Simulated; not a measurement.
**CCuP₂ (doublet): density, localisation and related maps**

Input

```
crystal:
  periodic: [false, false, false]
  atoms:
    - {symbol: C, position_ang: [-0.211724, 0.230963, 0.282186]}
    - {symbol: Cu, position_ang: [0.938943, -0.776256, -0.820387]}
    - {symbol: P, position_ang: [-0.696528, -1.268422, 0.861921]}
    - {symbol: P, position_ang: [0.475949, 1.552785, -0.491930]}
basis:
  gaussian:
    orbitals: def2-TZVPD
output: {forces: true, orbitals: {seedname: orbitals}}
magnetization:
  spin_polarized: true
  initial_magnetization: 1
hamiltonian:
  xc: pbe0
```

Run with:

```sh
dft run input.yaml --threads 1 --pin off --max-ram 2610MiB --events-out events.jsonl --progress --plain --runs-dir runs
```

Geometry: r2SCAN-D4/def2-SVP.

The calculation used an electronic-structure code, isolated molecule in a Gaussian basis; Kohn-Sham density functional theory, functional PBE0.

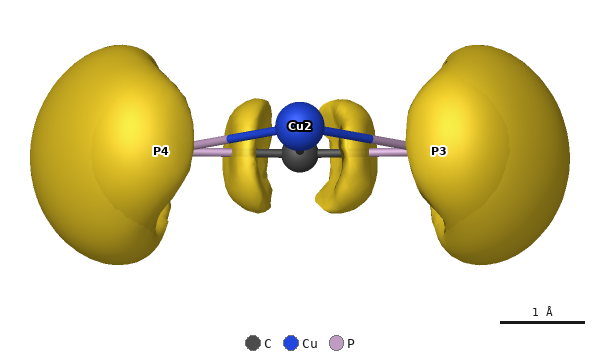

Figure 1. Isosurface of the electron localisation function at 0.8 (yellow), seen from one side. Only the valence region is drawn (cores and ρ < 0.01 e/Å³ removed).

> Where are the electrons localised?

At this value the surface marks out two regions between bonded C–P atoms (shared pairs) and two lobes on P, pointing away from the bonds (non-bonding electrons). Profiles from the grid: C–P (1.68 Å): the ELF peaks at about 0.90 between the atoms: localised, covalent bonding. C–Cu (1.89 Å): the ELF peaks at about 0.65 in the valence shell of C, 0.7 Å from its nucleus, and is about 0.30 at the midpoint.

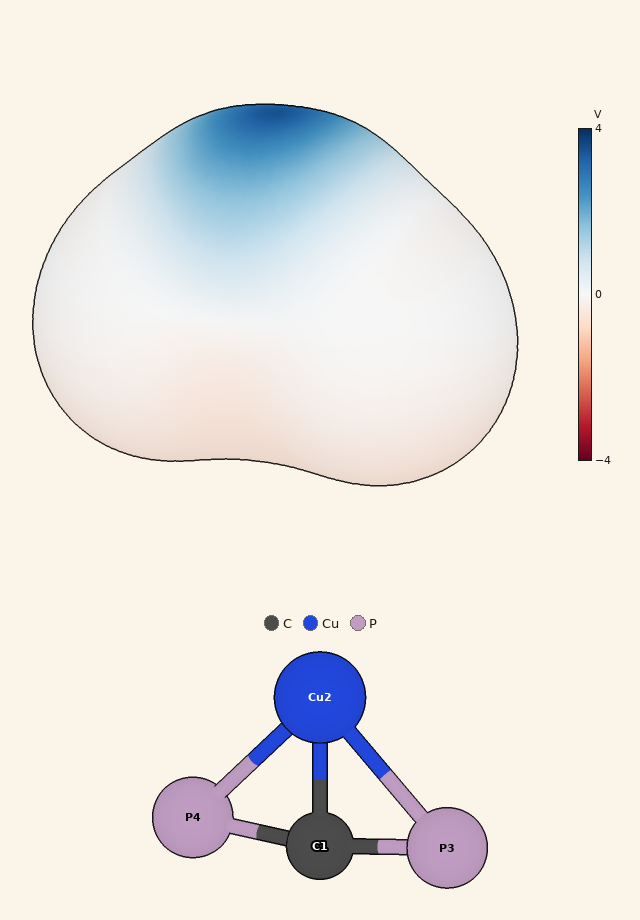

Figure 2. The molecular electrostatic potential painted on the density surface at 0.001 e/bohr³, seen at a tilt; the colour scale runs from red (negative) to blue (positive). The bare structure is drawn below in the same view.

> Which sites attract a positive test charge, and which a negative one?

A positive charge is drawn to the negative regions and a negative charge to the positive ones. The most negative region (about −0.5 V) lies over C1, P3 and P4, the most positive (about +3.2 V) over Cu2.

> How polar is the molecule by this calculation?

Its dipole moment is 3.35 D.

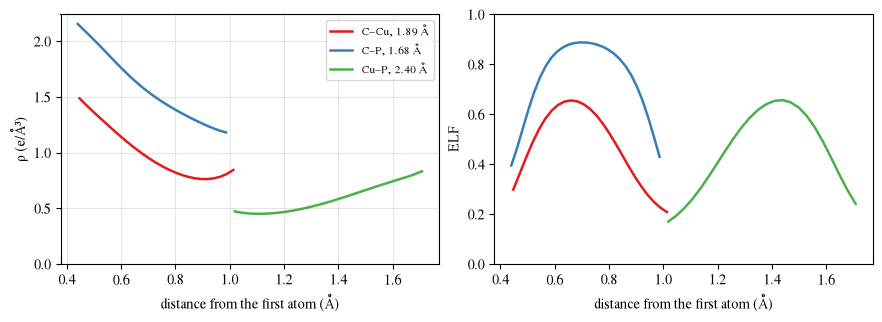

Figure 3. Electron density and electron localisation function along straight lines between neighbouring atoms. The curves leave out the atomic cores.

> Compare the contacts.

C–Cu (1.89 Å): ρ at the midpoint is about 0.77 e/Å³; the ELF peaks at about 0.65 in the valence shell of C, 0.7 Å from its nucleus, and is about 0.30 at the midpoint.
C–P (1.68 Å): ρ at the midpoint is about 1.3 e/Å³; the ELF peaks at about 0.90 between the atoms; a covalent bond.
Cu–P (2.40 Å): ρ is about 0.47 e/Å³ halfway; the ELF peaks at about 0.65 in the valence shell of P, 1.0 Å from its nucleus, and is about 0.40 at the midpoint.

Time and hardware: the run behind this (4 atoms in its input) needed 34 s (wall time) on one thread of AMD EPYC 7R43 (Zen 3). The host was shared, so the time is rough. The program was a development build.
